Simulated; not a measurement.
Input of the run:

```
crystal:
  lattice:
    - [5.020915, 0.0, 0.0]
    - [0.0, 5.020915, 0.0]
    - [0.0, 0.0, 5.020915]
  atoms:
    - { symbol: La, position: [0.0, 0.0, 0.0] }
    - { symbol: Si, position: [0.19853, 0.5, 0.5] }
    - { symbol: Si, position: [0.5, 0.19853, 0.5] }
    - { symbol: Si, position: [0.80147, 0.5, 0.5] }
    - { symbol: Si, position: [0.5, 0.80147, 0.5] }
    - { symbol: Si, position: [0.5, 0.5, 0.19853] }
    - { symbol: Si, position: [0.5, 0.5, 0.80147] }
  symmetry: { tolerance: 0.0003 }
kpoints:
  mp_grid: { grid: [7, 7, 7], shift: [0, 0, 0] }
  band_path:
    path:
      - [0.0, 0.0, 0.0]
      - [0.0, 0.5, 0.0]
      - [0.5, 0.5, 0.0]
      - [0.0, 0.0, 0.0]
      - [0.5, 0.5, 0.5]
      - [0.0, 0.5, 0.0]
      - [0.5, 0.5, 0.5]
      - [0.5, 0.5, 0.0]
    npoints: 8
magnetization:
  spin_polarized: false
scf:
  occupations: { method: fermi_dirac }
  lower_state_search: "off"
  max_iter: 200
hamiltonian:
  pseudopotentials: { kind: paw }
  xc: pbe
basis:
  ecutwfc: 420
  fft_grid_basis: typed
output:
  forces: true
  stress: true
  eigenvalues: true
  bader: true
  populations: true
  elf: true
  write_potential: true
  volumetric_format: npy
  dos:
    e_range: [-12, 8]
    de: 0.05
    projected: { site_lists: { La: [La], Si: [Si] } }
checkpoint:
  read: saved_state
```

Predict the main features of the band structure and density of states. The path is Γ–X–M–Γ–R–X–R–M.

A metal: 4 bands cross the Fermi level along this path. Bands cross the Fermi level on every line of the path. At Γ the nearest levels lie 1.40 eV below and 0.11 eV above the Fermi level. The density of states at the Fermi level is about 3.4 per eV and cell (mean within 0.25 eV), or 0.48 per atom.

The structure was built from a prototype or by substitution, so it need not be a known phase. The atoms aren't at rest in this cell (largest force 3.1 eV/Å), so the relaxed material can differ. The cell is at 42 GPa in this functional.

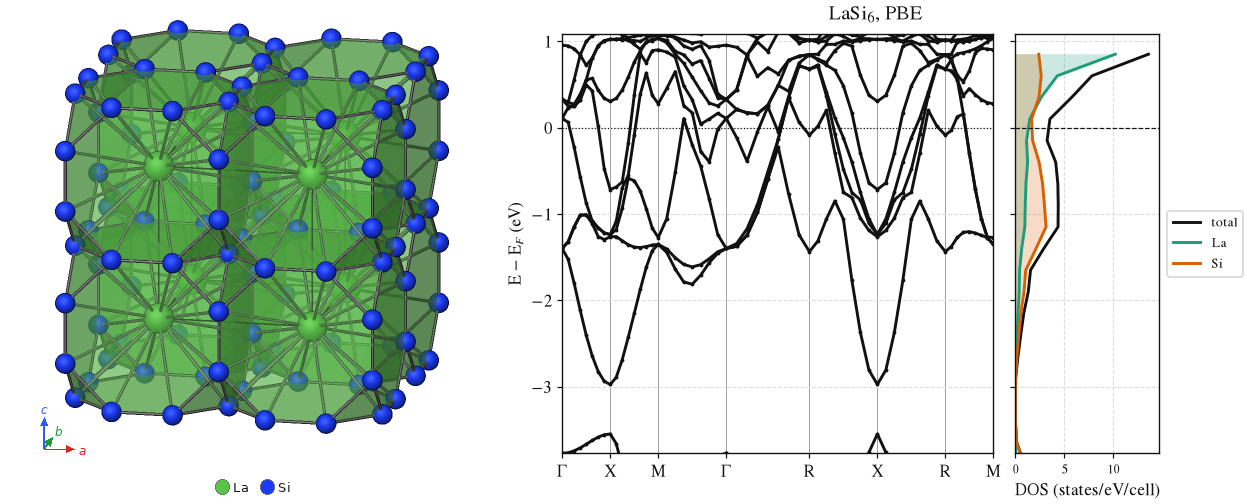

Band structure and density of states, beside the structure. Energies are counted from the Fermi level. The path runs straight from each named point to the next. The partial curves are projected on Löwdin-orthogonalised atomic shells.

The picture comes from a calculation with the program.

Time and hardware: the run behind this (7 atoms in its input) took 3.6 min on one thread (processor not recorded). The program was a development build.
